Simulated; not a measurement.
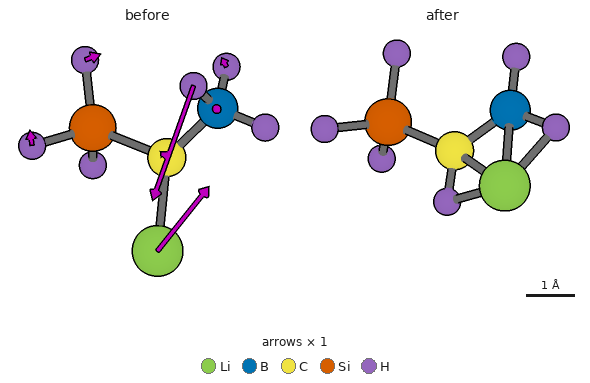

The structure of CH₆BLiSi before (left) and after (right) a relaxation, at one scale. The purple arrows give the displacements, at their true length.

The picture is a ball-and-stick view, seen at a tilt.



Method: RKS PBE-D4/def2-SVP. (force threshold 0.03 eV/Å; at most 250 steps)

Q: Describe what moved and what it gained.

A: Over 35 accepted moves (36 points after the start) the energy falls by 83.2 kcal/mol. The largest force component goes from 2.9 to 0.016 eV/Å. The line search rejected the trial step at point 26 of the run, counted from 0. The largest move after the best rigid fit is that of an H atom, 2.84 Å. Largest moves by element: H 2.84 Å, Li 2.06 Å, B 0.24 Å, C 0.21 Å, Si 0.13 Å. Near-neighbour distances that change, for instance: H–Li 3.696 → 1.781 Å, H–Li 3.490 → 1.724 Å, B–Li 3.277 → 2.038 Å, B–H 1.150 → 2.354 Å. New bonds form: B–Li (3.28 → 2.04 Å), H–Li (3.49 → 1.72 Å), H–Li (3.70 → 1.78 Å). Bonds break: B–H (1.15 → 2.35 Å). Among the angles between lasting bonds that change: Li–C–B 131.0° → 70.3°, Li–C–Si 110.0° → 162.9°, C–Si–H 122.0° → 110.6°. The run took 60 s on 2 threads of Arm Neoverse V2 (shared host).
